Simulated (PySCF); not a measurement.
## Geometry relaxation, with input and output: CH₃B₂Cl

CH₃B₂Cl, SMILES ClC1BB1, computed with RKS PBE0-D4/def2-TZVP, density fitting (PySCF 2.14.0).

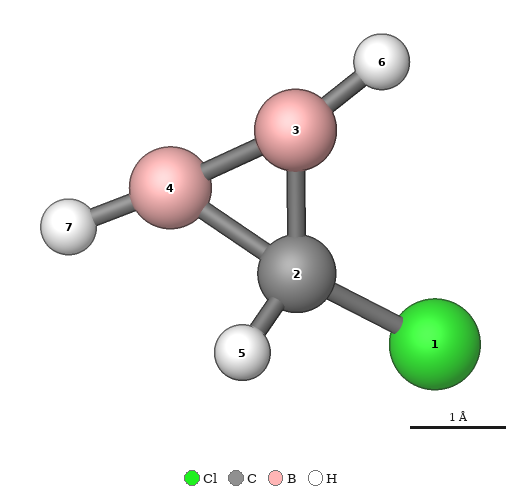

Fig. 1: The input geometry (ball-and-stick view, seen on its broad side; atoms are numbered from 1 in the order of the input). Bond lengths as drawn: B–B 1.53 Å, B–C 1.53 to 1.62 Å, B–H 1.16 Å, C–Cl 1.77 Å and C–H 1.09 Å.

**Input file**
```python
import json, numpy as np
from pyscf import gto, scf, dft, mp, cc
EV, BOHR = 27.211386245988, 0.529177210903
mol = gto.M(atom="""
Cl -1.992560 -0.664890 -0.746420
C -0.307980 -0.231230 -0.437870
B 0.002740 0.996890 0.424210
B 0.954810 -0.188530 0.580270
H 0.261700 -0.768080 -1.198060
H -0.742830 1.811640 0.772200
H 1.824120 -0.955800 0.605680
""", basis="def2-tzvp", charge=0, spin=0, max_memory=4335, verbose=0)
def mean_field(mol, dm=None):
    mf = dft.RKS(mol, xc="pbe0").density_fit()
    mf.conv_tol = 1e-9; mf.grids.level = 4
    mf.kernel(dm0=dm)
    if not mf.converged: mf = mf.newton().run(mf.mo_coeff, mf.mo_occ)
    assert mf.converged
    return mf
def d4(mol):
    from pyscf.dispersion.dftd4 import DFTD4Dispersion
    real = gto.M(atom=[(mol.atom_pure_symbol(i), mol.atom_coord(i)) for i in range(7)], unit='B', charge=mol.charge, spin=None, basis='def2-svp', verbose=0)
    r = DFTD4Dispersion(real, xc="pbe0", atm=True).get_dispersion(grad=True); return r["energy"], r["gradient"]
def energy_and_gradient(mol, dm=None):
    mf = mean_field(mol, dm); e, g = d4(mol)
    return mf, (mf.e_tot + e) * EV, (mf.nuc_grad_method().kernel()[:7] + g) * EV / BOHR
out = {}
# rational-function steps on a BFGS-updated Hessian; the first Hessian (eV/A^2) comes from GFN2-xTB
H = np.load("h0.npy"); x = mol.atom_coords(unit="A").ravel(); dm = old = None; trust = 0.2; steps = []
for it in range(90):
    mol.set_geom_(x.reshape(-1, 3), unit="A"); mf, e, g = energy_and_gradient(mol, dm); g = g.ravel(); dm = mf.make_rdm1()
    print(f"relax step {it + 1}: E = {e:.6f} eV, largest force component {abs(g).max():.4f} eV/A", flush=True); steps.append([e, x.reshape(-1, 3).tolist(), (-g).reshape(-1, 3).tolist()])
    if abs(g).max() < 0.008: out['converged'] = True; break
    if old is not None:
        s, z = x - old[0], g - old[1]
        if s @ z > 1e-8: H = H + np.outer(z, z) / (s @ z) - np.outer(H @ s, H @ s) / (s @ H @ s)
        trust = max(0.03, trust / 2) if e > old[2] + 1e-4 else min(0.35, trust * 1.3)
    w, V = np.linalg.eigh(H); w = np.maximum(abs(w), 0.08); f = V.T @ g; M = np.diag(np.append(w, 0.0)); M[-1, :-1] = M[:-1, -1] = f
    dx = V @ (-f / (w - np.linalg.eigvalsh(M)[0])); big = np.linalg.norm(dx.reshape(-1, 3), axis=1).max(); dx *= min(1, trust / big)
    old = (x, g, e); x = x + dx
out.update(energy=e, forces=steps[-1][2], positions=steps[-1][1], steps=steps)
out['s2'] = mf.spin_square()[0]; out['nelec'] = mol.nelec
print(f"Total energy {out['energy']:.6f} eV, <S^2> {out['s2']:.4f}")
json.dump(out, open("out.json", "w"), default=float)
```

Machine: 2 threads of Arm Neoverse V1, 23 GiB of memory available, shared host.

Launched with:
```bash
OMP_NUM_THREADS=2 python run.py
```

**Log**
```
relax step 1: E = -14951.988684 eV, largest force component 1.2641 eV/A
relax step 2: E = -14952.197917 eV, largest force component 0.5831 eV/A
relax step 3: E = -14952.233822 eV, largest force component 1.0923 eV/A
relax step 4: E = -14952.290593 eV, largest force component 0.8327 eV/A
relax step 5: E = -14952.283771 eV, largest force component 1.2332 eV/A
relax step 6: E = -14952.344851 eV, largest force component 0.7736 eV/A
relax step 7: E = -14952.338111 eV, largest force component 1.1585 eV/A
relax step 8: E = -14952.379259 eV, largest force component 0.3804 eV/A
relax step 9: E = -14952.357026 eV, largest force component 0.7959 eV/A
relax step 10: E = -14952.391337 eV, largest force component 0.1774 eV/A
relax step 11: E = -14952.394854 eV, largest force component 0.1525 eV/A
relax step 12: E = -14952.394840 eV, largest force component 0.2011 eV/A
relax step 13: E = -14952.397126 eV, largest force component 0.2729 eV/A
relax step 14: E = -14952.398421 eV, largest force component 0.0937 eV/A
relax step 15: E = -14952.398922 eV, largest force component 0.0365 eV/A
relax step 16: E = -14952.399024 eV, largest force component 0.0372 eV/A
relax step 17: E = -14952.399081 eV, largest force component 0.0120 eV/A
relax step 18: E = -14952.399086 eV, largest force component 0.0077 eV/A
```

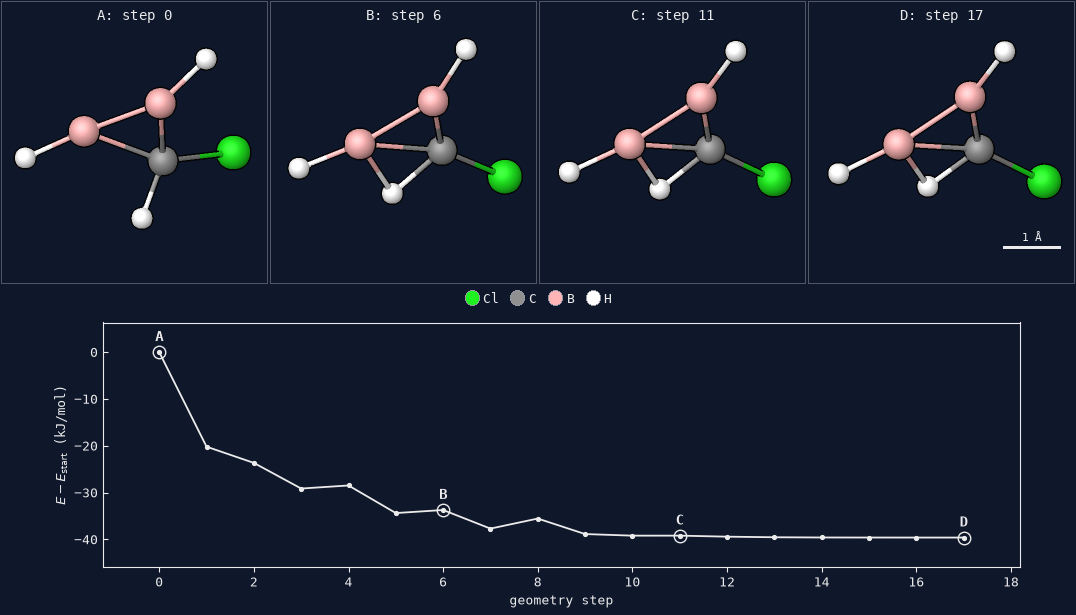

Fig. 2: Frames of the relaxation (ball-and-stick view, seen at a tilt) above the curves, on which the letters mark them (the first geometry is step 0 here and step 1 in the log).

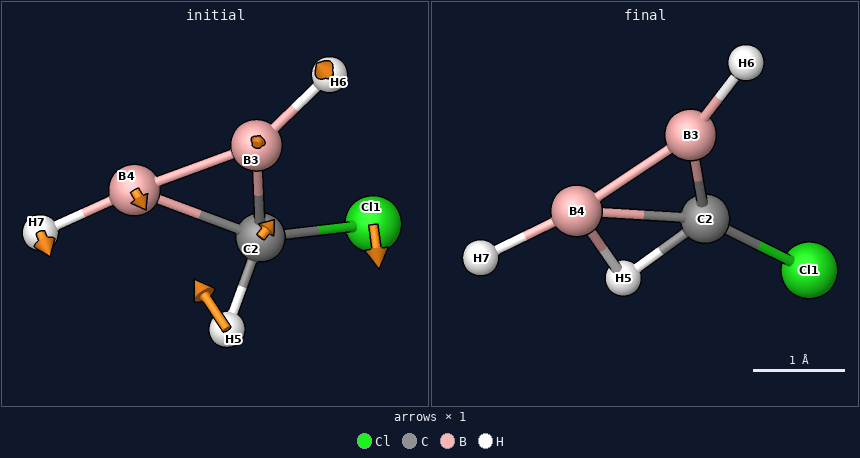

Fig. 3: Before (left) and after (right) the relaxation, at one scale (ball-and-stick view, seen at a tilt). The orange arrows give the displacements, at true length. H5 moves most after the best rigid fit: 0.73 Å. By element the largest moves are H 0.73 Å, Cl 0.52 Å, B 0.27 Å, C 0.27 Å. Among the contacts that change: B4–H5 1.995 → 1.388 Å, C2–B3 1.532 → 1.444 Å, C2–H5 1.091 → 1.164 Å, Cl1–C2 1.767 → 1.730 Å. New bonds form: B4–H5 (1.99 → 1.39 Å). Among the angles that change: B4–C2–H5 92.5° → 57.5°, Cl1–C2–B3 119.2° → 142.3°, B3–C2–H5 132.9° → 118.8°. The energy falls by 39.6 kJ/mol in 17 geometry steps. The largest force component goes from 1.3 to 0.0077 eV/Å. (Atoms are counted from 1 in the order of the input.)

```
Total energy -14952.399086 eV, <S^2> 0.0000
```

**Trajectory as extended XYZ (Å, eV, eV/Å), 18 frames, from step=1 to step=18**
```
7
Properties=species:S:1:pos:R:3:forces:R:3 step=1 energy=-14951.98868
Cl   -1.9926   -0.6649   -0.7464    0.4365   0.1687   0.0198
C    -0.3080   -0.2312   -0.4379   -1.2641   0.5480  -0.1506
B     0.0027    0.9969    0.4242    0.2280  -0.7173  -0.6116
B     0.9548   -0.1885    0.5803    0.1841   0.2303   0.2092
H     0.2617   -0.7681   -1.1981    0.3972  -0.1889   0.3489
H    -0.7428    1.8116    0.7722   -0.4347   0.3584   0.2878
H     1.8241   -0.9558    0.6057    0.4529  -0.3992  -0.1034
7
Properties=species:S:1:pos:R:3:forces:R:3 step=2 energy=-14952.19792
Cl   -2.0142   -0.7109   -0.8649    0.3746   0.1020   0.0224
C    -0.4109   -0.1761   -0.4217    0.2713  -0.0757  -0.1979
B    -0.0067    1.0065    0.3777   -0.5274  -0.0678  -0.1567
B     1.0076   -0.1402    0.4943   -0.0889  -0.2298  -0.2664
H     0.3074   -0.8195   -1.0103   -0.2855   0.2351   0.5831
H    -0.7085    1.8250    0.8592    0.1188   0.0983   0.0750
H     1.8254   -0.9847    0.5656    0.1370  -0.0622  -0.0595
7
Properties=species:S:1:pos:R:3:forces:R:3 step=3 energy=-14952.23382
Cl   -2.0258   -0.7611   -0.9711    0.5491   0.1766   0.1050
C    -0.5036   -0.1255   -0.3902    0.6515  -0.6455  -0.1334
B    -0.0575    0.9715    0.4369   -0.3316   0.8803   0.9194
B     1.0422   -0.1528    0.3640   -1.0923   0.0873  -0.4393
H     0.3081   -0.7716   -0.8800   -0.3691  -0.0403   0.0939
H    -0.6305    1.8452    1.0696    0.5373  -0.5714  -0.4948
H     1.8673   -1.0061    0.3713    0.0550   0.1128  -0.0508
7
Properties=species:S:1:pos:R:3:forces:R:3 step=4 energy=-14952.29059
Cl   -1.9761   -0.6118   -1.1018    0.3158  -0.2118  -0.1118
C    -0.4752   -0.1682   -0.3638    0.4307  -0.2147   0.0198
B    -0.1091    0.9424    0.5082    0.3680  -0.2614   0.0382
B     0.9933   -0.1649    0.4122   -0.1584  -0.0421  -0.4531
H     0.3316   -0.9367   -0.7347   -0.8327   0.6140   0.3228
H    -0.6716    1.8789    0.9697    0.1061  -0.1438  -0.0173
H     1.9070   -0.9405    0.3110   -0.2296   0.2597   0.2014
7
Properties=species:S:1:pos:R:3:forces:R:3 step=5 energy=-14952.28377
Cl   -1.9484   -0.6922   -1.0248   -0.5589  -0.2390  -0.3601
C    -0.4792   -0.1547   -0.3540   -0.3843   1.2332   1.1004
B    -0.0860    0.9396    0.5590    0.4730  -1.0231  -0.6917
B     0.9813   -0.1995    0.3559   -0.0187   0.4261   0.0178
H     0.2600   -0.7995   -0.8372    0.9466  -0.6867  -0.3275
H    -0.6588    1.8333    1.0484   -0.0812   0.1636   0.2612
H     1.9310   -0.9280    0.2537   -0.3764   0.1260  -0.0002
7
Properties=species:S:1:pos:R:3:forces:R:3 step=6 energy=-14952.34485
Cl   -1.9077   -0.7936   -1.1615    0.5125   0.2246   0.2844
C    -0.4966   -0.1390   -0.3399   -0.7736   0.4135   0.0083
B    -0.0856    0.9706    0.5125   -0.3049  -0.2235  -0.3203
B     0.9393   -0.1896    0.3549    0.1277   0.0190   0.1429
H     0.3107   -0.8006   -0.7596    0.3984  -0.5914  -0.2623
H    -0.6131    1.8910    1.0023   -0.0277   0.2296   0.2244
H     1.8529   -0.9400    0.3921    0.0675  -0.0717  -0.0773
7
Properties=species:S:1:pos:R:3:forces:R:3 step=7 energy=-14952.33811
Cl   -1.9637   -0.8046   -1.0201   -0.3814  -0.1069  -0.0952
C    -0.5553   -0.1496   -0.3065    1.1585  -0.3505  -0.1347
B    -0.0639    1.0003    0.4211   -0.4536   0.5810   0.5503
B     0.9887   -0.1298    0.2650   -0.5601  -0.3226  -0.2303
H     0.2310   -0.9786   -0.6423   -0.2354   0.6302   0.3772
H    -0.5118    1.9681    0.9776    0.2399  -0.3598  -0.3946
H     1.8745   -0.9068    0.3062    0.2320  -0.0713  -0.0729
7
Properties=species:S:1:pos:R:3:forces:R:3 step=8 energy=-14952.37926
Cl   -1.9168   -0.7994   -1.1181    0.0987  -0.0173  -0.0323
C    -0.5320   -0.1344   -0.3275    0.3183  -0.3382  -0.0896
B    -0.1203    0.9645    0.5034    0.0460   0.3190   0.3286
B     0.9600   -0.1573    0.2945   -0.2601   0.1405  -0.0463
H     0.3032   -0.8981   -0.6659   -0.3804   0.0512  -0.0375
H    -0.5889    1.9174    1.0440    0.1608  -0.2285  -0.1517
H     1.8944   -0.8934    0.2704    0.0167   0.0733   0.0287
7
Properties=species:S:1:pos:R:3:forces:R:3 step=9 energy=-14952.35703
Cl   -1.8907   -0.9015   -1.0742    0.0986   0.1016   0.0903
C    -0.4992   -0.1809   -0.3080   -0.7959   0.1891  -0.2076
B    -0.1284    0.9900    0.4697    0.0444  -0.5341  -0.3352
B     0.9478   -0.1188    0.3322    0.6482  -0.2332   0.0145
H     0.2861   -0.9124   -0.6872    0.4245  -0.0197   0.2223
H    -0.6444    1.9252    0.9171   -0.2251   0.4488   0.2563
H     1.9279   -0.8014    0.3502   -0.1948   0.0474  -0.0409
7
Properties=species:S:1:pos:R:3:forces:R:3 step=10 energy=-14952.39134
Cl   -1.9083   -0.8526   -1.0989    0.0712   0.0317   0.0410
C    -0.5294   -0.1650   -0.3035   -0.0592   0.0587  -0.0742
B    -0.1240    0.9746    0.4936   -0.0084  -0.1774  -0.0879
B     0.9581   -0.1359    0.2962    0.0387   0.0071   0.0000
H     0.2787   -0.9245   -0.6463    0.0202  -0.0062   0.0954
H    -0.5976    1.9385    0.9727   -0.0047   0.0577   0.0534
H     1.9212   -0.8350    0.2855   -0.0580   0.0286  -0.0279
7
Properties=species:S:1:pos:R:3:forces:R:3 step=11 energy=-14952.39485
Cl   -1.9026   -0.8372   -1.1206    0.0532   0.0113   0.0151
C    -0.5363   -0.1574   -0.3020    0.0418  -0.1525  -0.1243
B    -0.1343    0.9643    0.5093    0.0612   0.0033   0.0834
B     0.9592   -0.1330    0.2795   -0.0157   0.0396  -0.0191
H     0.2756   -0.9429   -0.6145   -0.1272   0.0706   0.0549
H    -0.5915    1.9321    1.0067    0.0333  -0.0245  -0.0202
H     1.9277   -0.8247    0.2391   -0.0465   0.0522   0.0102
7
Properties=species:S:1:pos:R:3:forces:R:3 step=12 energy=-14952.39484
Cl   -1.9178   -0.7856   -1.1284   -0.0589  -0.0453  -0.0386
C    -0.5474   -0.1526   -0.2960    0.1661   0.1153   0.0486
B    -0.1100    0.9581    0.5209   -0.1330   0.1442   0.0812
B     0.9543   -0.1560    0.2687   -0.0033   0.0729   0.0311
H     0.2452   -0.9557   -0.5974   -0.1029  -0.0632  -0.0263
H    -0.5357    1.9522    1.0127    0.0879  -0.2011  -0.0934
H     1.9087   -0.8582    0.2150    0.0441  -0.0228  -0.0025
7
Properties=species:S:1:pos:R:3:forces:R:3 step=13 energy=-14952.39713
Cl   -1.9183   -0.7882   -1.1318   -0.0595  -0.0160  -0.0168
C    -0.5517   -0.1578   -0.2858    0.2357   0.0331   0.0475
B    -0.1236    0.9460    0.5444    0.0850  -0.1759  -0.0536
B     0.9738   -0.1338    0.2463   -0.2729   0.1423   0.0085
H     0.2276   -0.9768   -0.5709   -0.0021   0.0102   0.0234
H    -0.5546    1.9273    1.0332    0.0086   0.0185   0.0076
H     1.9434   -0.8132    0.1581    0.0052  -0.0122  -0.0165
7
Properties=species:S:1:pos:R:3:forces:R:3 step=14 energy=-14952.39842
Cl   -1.9063   -0.7870   -1.1492    0.0060   0.0013  -0.0006
C    -0.5403   -0.1575   -0.2941   -0.0205  -0.0937  -0.0715
B    -0.1299    0.9444    0.5414    0.0225   0.0085   0.0275
B     0.9645   -0.1312    0.2633    0.0217  -0.0345  -0.0430
H     0.2391   -0.9800   -0.5717   -0.0304   0.0858   0.0587
H    -0.5656    1.9254    1.0240   -0.0151   0.0370   0.0173
H     1.9350   -0.8104    0.1810    0.0158  -0.0044   0.0118
7
Properties=species:S:1:pos:R:3:forces:R:3 step=15 energy=-14952.39892
Cl   -1.9084   -0.7766   -1.1595    0.0365   0.0131   0.0229
C    -0.5448   -0.1556   -0.2916   -0.0240  -0.0059  -0.0255
B    -0.1282    0.9398    0.5523    0.0069  -0.0215  -0.0022
B     0.9642   -0.1361    0.2555    0.0140   0.0128  -0.0030
H     0.2315   -0.9800   -0.5653   -0.0178   0.0016   0.0053
H    -0.5554    1.9249    1.0392    0.0027  -0.0097  -0.0032
H     1.9374   -0.8127    0.1649   -0.0183   0.0095   0.0058
7
Properties=species:S:1:pos:R:3:forces:R:3 step=16 energy=-14952.39902
Cl   -1.9106   -0.7695   -1.1552   -0.0254  -0.0082  -0.0140
C    -0.5466   -0.1543   -0.2909    0.0372   0.0074   0.0133
B    -0.1250    0.9379    0.5544    0.0090  -0.0075  -0.0023
B     0.9663   -0.1361    0.2498   -0.0361   0.0235   0.0079
H     0.2250   -0.9833   -0.5605    0.0010  -0.0105  -0.0028
H    -0.5492    1.9233    1.0414   -0.0022   0.0062   0.0035
H     1.9358   -0.8149    0.1578    0.0165  -0.0109  -0.0056
7
Properties=species:S:1:pos:R:3:forces:R:3 step=17 energy=-14952.39908
Cl   -1.9108   -0.7654   -1.1596   -0.0042  -0.0016  -0.0020
C    -0.5462   -0.1548   -0.2904    0.0120  -0.0025   0.0013
B    -0.1258    0.9360    0.5575    0.0044  -0.0028   0.0011
B     0.9664   -0.1360    0.2503   -0.0073   0.0015  -0.0040
H     0.2233   -0.9868   -0.5575   -0.0021   0.0076   0.0049
H    -0.5492    1.9225    1.0440   -0.0010  -0.0018  -0.0014
H     1.9376   -0.8130    0.1536   -0.0018  -0.0004   0.0004
7
Properties=species:S:1:pos:R:3:forces:R:3 step=18 energy=-14952.39909
Cl   -1.9103   -0.7639   -1.1612    0.0034   0.0008   0.0019
C    -0.5457   -0.1543   -0.2906   -0.0041   0.0022  -0.0006
B    -0.1256    0.9356    0.5586    0.0016  -0.0077  -0.0037
B     0.9659   -0.1366    0.2509    0.0009   0.0024   0.0009
H     0.2235   -0.9860   -0.5577   -0.0021  -0.0007  -0.0007
H    -0.5497    1.9213    1.0454   -0.0020   0.0040   0.0019
H     1.9366   -0.8144    0.1544    0.0021  -0.0011   0.0004
```

**Results in brief**

| quantity | value |
| --- | --- |
| outcome | converged |
| total energy | −14952.3991 eV |
| largest force (length of the vector) at the end | 0.009 eV/Å |
| wall time | 3.8 min (CPU time 7.3 min) |
| peak memory | 1.4 GiB |
